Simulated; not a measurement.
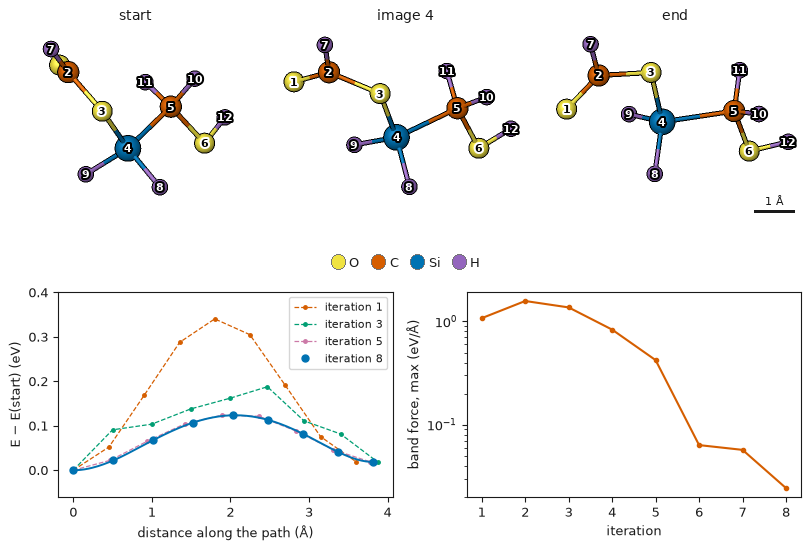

A nudged-elastic-band calculation for C2H6O3Si. Images are numbered from 0 (start) to 8 (end). The plot follows the band through its iterations. A ball-and-stick model, seen from a free direction.

Level of theory: RKS B3LYP/STO-3G.

Input
```yaml
crystal:
  periodic: [false, false, false]
  atoms:
    - { symbol: O, position_ang: [0.179318, -0.459742, 2.143247] }
    - { symbol: C, position_ang: [1.179294, -1.037797, 1.649042] }
    - { symbol: O, position_ang: [1.292024, -1.338515, 0.287616] }
    - { symbol: Si, position_ang: [-0.157198, -0.834841, -0.563096] }
    - { symbol: C, position_ang: [-0.391719, 1.049647, -0.508644] }
    - { symbol: O, position_ang: [-1.317728, 1.412471, -1.602608] }
    - { symbol: H, position_ang: [2.095199, -1.383373, 2.198793] }
    - { symbol: H, position_ang: [0.114497, -1.26072, -1.91648] }
    - { symbol: H, position_ang: [-1.316298, -1.533622, -0.050402] }
    - { symbol: H, position_ang: [0.593981, 1.554327, -0.622237] }
    - { symbol: H, position_ang: [-0.785987, 1.349, 0.486311] }
    - { symbol: H, position_ang: [-1.408484, 2.428066, -1.467742] }
basis:
  gaussian: { orbitals: STO-3G }
hamiltonian:
  xc: b3lyp
neb:
  order_check: false
  images: 7
  f_tol: 0.05
  max_iterations: 60
  initial_path: idpp
  final_atoms:
    - { symbol: O, position_ang: [0.77441503, -2.62384195, 1.18732032] }
    - { symbol: C, position_ang: [1.32460618, -1.57572226, 1.60900164] }
    - { symbol: O, position_ang: [1.01714586, -0.30843104, 1.10481783] }
    - { symbol: Si, position_ang: [-0.20453154, -0.47039805, -0.14651785] }
    - { symbol: C, position_ang: [-0.46987762, 1.32800105, -0.6849909] }
    - { symbol: O, position_ang: [-1.47735352, 1.33621647, -1.76646836] }
    - { symbol: H, position_ang: [2.10626292, -1.49915562, 2.41086616] }
    - { symbol: H, position_ang: [0.28499124, -1.2619417, -1.25443852] }
    - { symbol: H, position_ang: [-1.42977949, -1.02309957, 0.38928367] }
    - { symbol: H, position_ang: [0.49604048, 1.7661625, -1.02138357] }
    - { symbol: H, position_ang: [-0.79889019, 1.93706501, 0.18615062] }
    - { symbol: H, position_ang: [-1.54613034, 2.34004615, -1.97984104] }
```

Run as
```bash
dft run input.yaml --threads 1 --pin off --max-ram 2048MiB --backend cpu --events-out ev --progress --plain --runs-dir out
```

**Did the band converge, and can the barrier be trusted?**

The result is final at these settings. The band converged in 8 iterations. The largest component of the band force went from 1.1 to 0.024 eV/Å. The climbing image converged on the top of the path. Its vibrational analysis gives one imaginary mode (63i cm⁻¹), as a transition state must have. The first iteration put the highest image at 0.341 eV. Forward barrier 0.124 eV, backward barrier 0.105 eV, with image 4 at the top; the reaction energy is +0.019 eV.

Limits of the set-up: STO-3G is a minimal basis, so the numbers are rough.

Wall time of the runs: B3LYP/STO-3G vibrational analysis, 1.7 min; B3LYP/STO-3G path search (12 atoms), 2 min. They ran on one thread of Intel Xeon Platinum 8488C (Sapphire Rapids). The times give a sense of scale, and aren't a controlled comparison. The hosts were shared, so the times are rough. The program was a development build.
